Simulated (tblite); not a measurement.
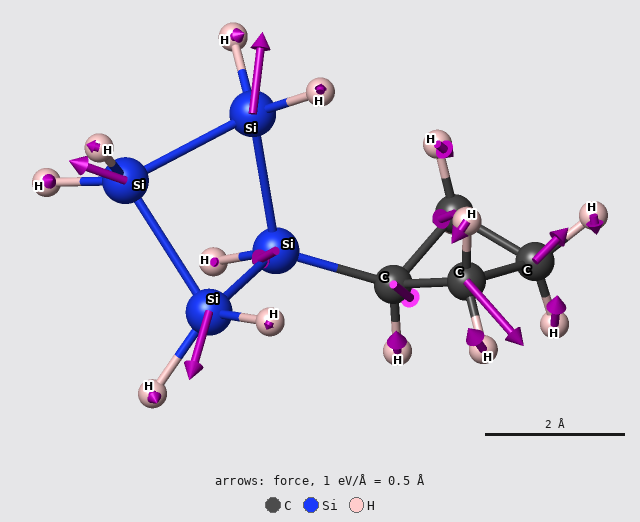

Starting geometry of C4H14Si4 with the computed forces as purple arrows. Style: ball-and-stick. Shown from a free direction.

Computed with GFN2-xTB geometry optimisation, gas phase (tblite). 

Q: Is this structure relaxed? If not, where do the atoms go?

A: It isn't relaxed: the largest force vector, on a C atom, is 2.55 eV/Å. The final displacements have little in common with the starting forces (cosine between the two patterns 0.09). The energy falls by 35.0 kcal/mol in 140 geometry steps. The atom that moves furthest after the best rigid fit is an H atom (2.12 Å). Largest moves by element: H 2.12 Å, Si 0.99 Å, C 0.80 Å. Among the contacts that change: Si–Si 3.042 → 3.347 Å, Si–Si 3.021 → 3.323 Å, Si–Si 2.230 → 2.369 Å, Si–Si 2.245 → 2.356 Å. Bond angles that change, for instance: H–Si–H 114.8° → 103.0°, Si–Si–H 109.1° → 119.9°, H–Si–H 113.1° → 102.7°. Among other motions, torsion angles change about Si–Si by about 45°, Si–Si by about 45°, Si–Si by about 40°.

The GFN2-xTB geometry optimisation behind this (22 atoms in its input) took 1.8 s (wall time) on one thread of Arm Neoverse V1, with a peak memory of 0.18 GiB. The host was shared, so the time is rough.
